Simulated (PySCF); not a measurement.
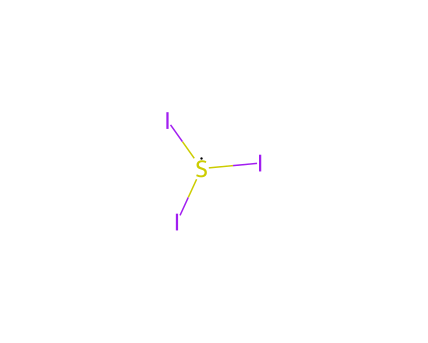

The species is neutral and a spin doublet.

> Write the SMILES.

I[S](I)I

> Give the formula, hydrogens included.

SI3.

> An optimisation with PBE0/def2-SVP with core potentials gave a structure of which point group?

C3v.

The parts below concern this one geometry. Atoms keep their numbers from picture to picture. The geometry was computed by an optimisation with PBE0/def2-SVP with core potentials.

## Electronic properties

Properties computed with UKS-based PBE0, S def2-SVP, I def2-SVP with ECP28; scalar-relativistic core potentials; density fitting (PySCF 2.14.0).

Computed properties:

- dipole moment: 0.09 D
- HOMO energy (Kohn–Sham orbital): −6.84 eV
- ⟨S²⟩ of the determinant: 0.766
- mean static polarisability: 130.3 bohr³
- harmonic zero-point energy: 5.2 kJ/mol

## Spin distribution

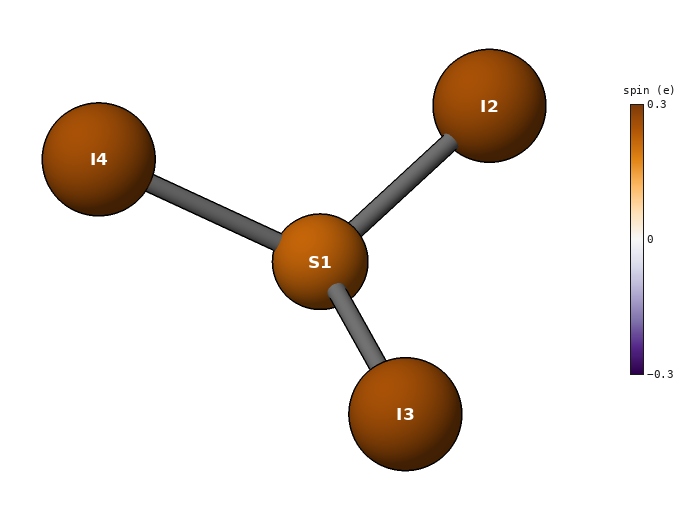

Atoms are coloured by their Mulliken spin populations. Level of theory: UKS-based PBE0, S def2-SVP, I def2-SVP with ECP28; scalar-relativistic core potentials; density fitting (PySCF 2.14.0).

List the Mulliken spin populations.

```
atom  value (e)
  S1       0.23
  I2       0.26
  I3       0.26
  I4       0.26
```

## Charges

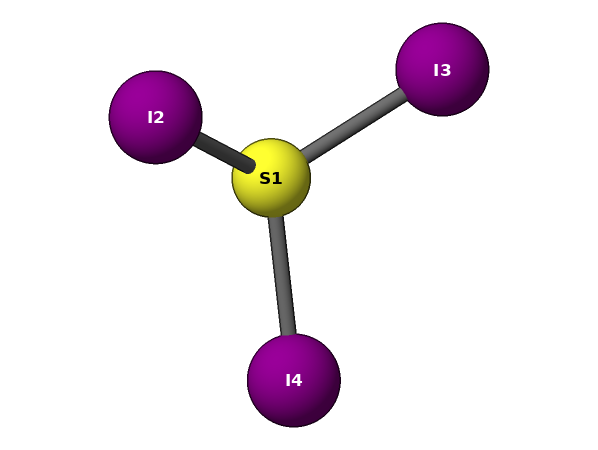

The questions are on Mulliken charges. Level of theory: UKS-based PBE0, S def2-SVP, I def2-SVP with ECP28; scalar-relativistic core potentials; density fitting (PySCF 2.14.0).

Give the Mulliken charges atom by atom.

```tsv
atom	value (e)
S1	−0.03
I2	0.01
I3	0.01
I4	0.01
```

Mulliken values depend strongly on the basis set. Its softest mode lies under 30 cm⁻¹, so another, bent or twisted shape can't be ruled out.

Time and hardware: the PySCF run behind this (4 atoms in its input) needed 44 s of wall time on 4 threads (processor not recorded).
